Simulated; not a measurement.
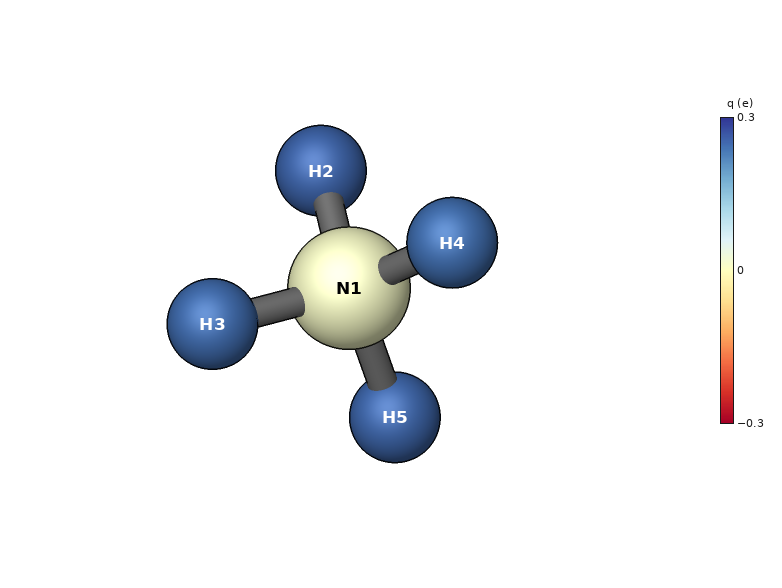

Atoms are coloured by their Mulliken charges. State: charge +1, singlet. Geometry: atoms displaced at random (about 0.02 Å) from a stationary point of PBE0-D4. Method: RKS r2SCAN-D4/def2-TZVPP.

List the Mulliken charges.

```csv
atom,value (e)
N1,0.01
H2,0.25
H3,0.25
H4,0.24
H5,0.25
```

Mulliken values depend strongly on the basis set and can even reverse the polarity of a bond.

Cost: the r2SCAN-D4/def2-TZVPP run behind this (5 atoms in its input) took 0.85 s (wall time) on 2 threads (processor not recorded). The program was a development build.
